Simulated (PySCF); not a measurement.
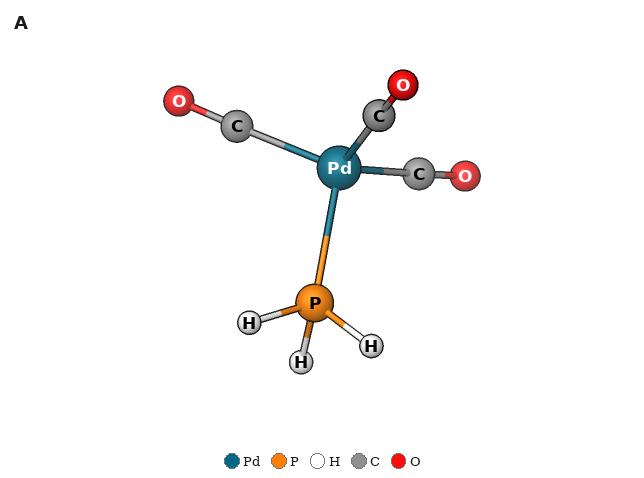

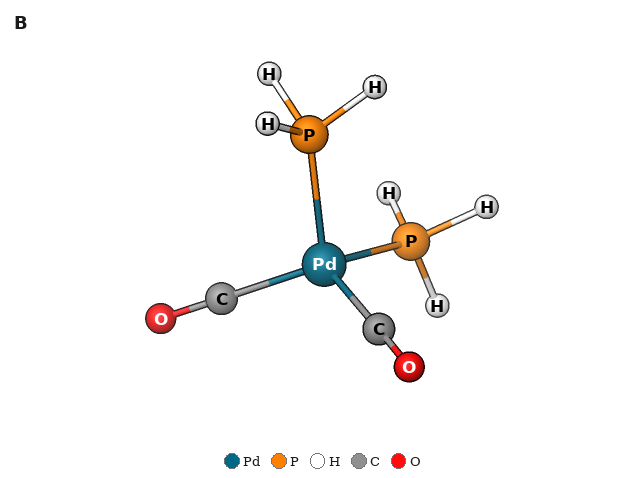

Two related species, optimised with PBE0-D3(BJ)/def2-SVP; properties computed with PySCF 2.14.0. Both: charge 0, singlet.

Question. Identify both.

Answer. A is Pd(PH3)(CO)3, B is Pd(PH3)2(CO)2.

Compare them. With CAM-B3LYP/def2-SVPD, core potentials on Pd: dipole moment (D), HOMO–LUMO gap (eV), HOMO energy (Kohn–Sham orbital) (eV), lowest vertical singlet excitation (eV), mean static polarisability (bohr³). With PBE0-D3(BJ)/def2-SVP: mean Pd–C length (Å), mean Pd–P length (Å).

```json
{"quantity": "dipole moment (D)", "A": "2.80", "B": "3.36"}
{"quantity": "HOMO–LUMO gap (eV)", "A": "7.91", "B": "7.82"}
{"quantity": "HOMO energy (Kohn–Sham orbital) (eV)", "A": "−8.06", "B": "−7.59"}
{"quantity": "lowest vertical singlet excitation (eV)", "A": "4.67", "B": "4.42"}
{"quantity": "mean static polarisability (bohr³)", "A": "108.3", "B": "124.4"}
{"quantity": "mean Pd–C length (Å)", "A": "1.976", "B": "1.956"}
{"quantity": "mean Pd–P length (Å)", "A": "2.422", "B": "2.402"}
```

Each is one conformer, and no frequency run is at hand to confirm it as a minimum.

Wall-clock times with 11 to 13 atoms in the input: PBE0-D3(BJ)/def2-SVP geometry optimisation (2 runs), 9.2 min each; TDDFT CAM-B3LYP/def2-SVPD (2 runs), 10 to 14 min each. They ran on one thread of Intel Xeon at 2.5 GHz. Each time covers all that its run computed. The hosts were shared with other jobs, which can slow a run.
